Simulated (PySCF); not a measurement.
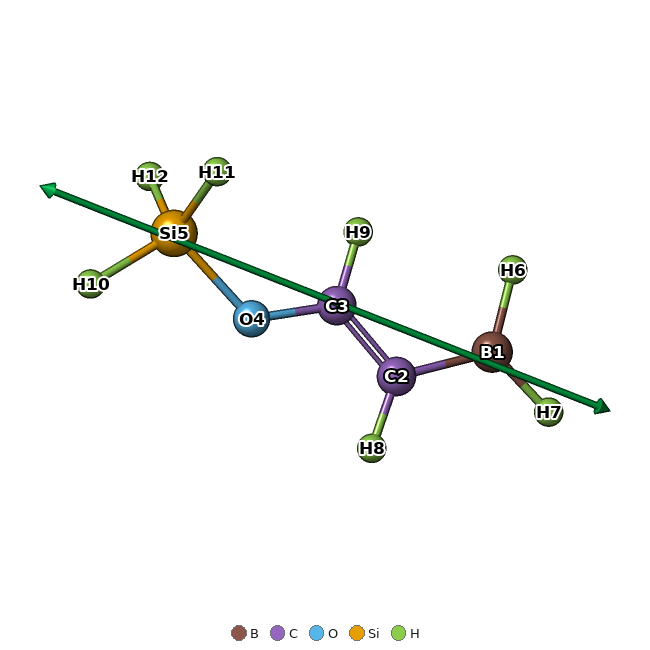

The double arrow shows the direction of the transition dipole to excited singlet state 1 (its length means nothing). The geometry was computed by an optimisation with PBE0-D3(BJ)/def2-SVP. No frequency run is at hand to confirm it as a minimum. Method: TDDFT B3LYP/def2-SVPD, vertical, IEF-PCM cyclohexane (non-equilibrium linear response), core orbitals frozen in the response (PySCF 2.14.0).

Question: How is the transition polarised?

Answer: Close to the long direction B1···Si5.

Question: Where does the transition lie, and how strong is it?

Answer: 5.18 eV (239 nm), oscillator strength 0.57, mainly HOMO → LUMO (weight 0.97); transition dipole 5.40 D.

Time and hardware: the TDDFT B3LYP/def2-SVPD run behind this (12 atoms in its input) took 22 s of wall time on one thread of Arm Neoverse N1, with a peak memory of 0.81 GiB. The host was shared with other jobs, which can slow a run.
